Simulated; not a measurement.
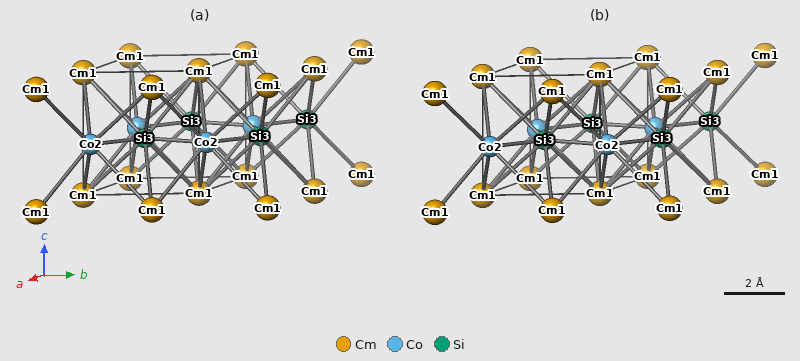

The structure of solid CmCoSi (built on the BaPtSb type) (coarse preliminary run) before (left) and after (right) a relaxation, at one scale.

A ball-and-stick model of the cell of the calculation, repeated 2 × 2 × 1 with one cell outlined, seen slightly off an axis.

Case: volume 18.731 Å^3/atom.

Level of theory: DFT PBEsol, scalar-relativistic, plane waves, PAW. (plane-wave cutoff 420 eV; k-point mesh 6 × 6 × 4; occupations gaussian; smearing width 0.05 eV; collinear spin; cell relaxed at fixed volume; force threshold 0.04 eV/Å; at most 40 steps)

Q: Summarise the run.

A: Over 3 accepted moves (5 points after the start) the energy falls by 3.7 meV per atom. All forces vanish by symmetry, so only the cell relaxes. The pressure goes from −5.15 to −6.26 GPa. The line search rejected the trial step at point 3 of the run, counted from 0. At 1 point the geometry stayed and the basis and grid were re-selected for the new cell (energy shift of less than 0.05 meV per atom at most each time). The atoms keep their places relative to the cell (all moves are under 0.005 Å). The drawn cell changes at constant volume: a = b 3.934 → 3.993 Å (+1.5 %), c 4.192 → 4.069 Å (−2.9 %). Among the contacts that change: Co2–Si3 2.271 → 2.305 Å, Cm1–Co2 3.091 → 3.075 Å, Cm1–Si3 3.091 → 3.075 Å. The space group stays P-6m2 (No. 187). The program noted that the starting moments weren't kept. The run may lie on a higher electronic state than the lowest, so the end point isn't shown to be the ground-state structure.

Limits of the set-up: the k-point mesh may be coarse for a cell with partly filled bands.

Cost: a run of the PBEsol fixed-volume relaxation behind this (3 atoms in its input) needed 31 s of wall time on 4 threads (processor not recorded). The command was `dft run input.yaml --threads 4 --pin off --max-ram 4096MiB --backend cpu --events-out ev --progress --plain --runs-dir out`. The program was a development build.
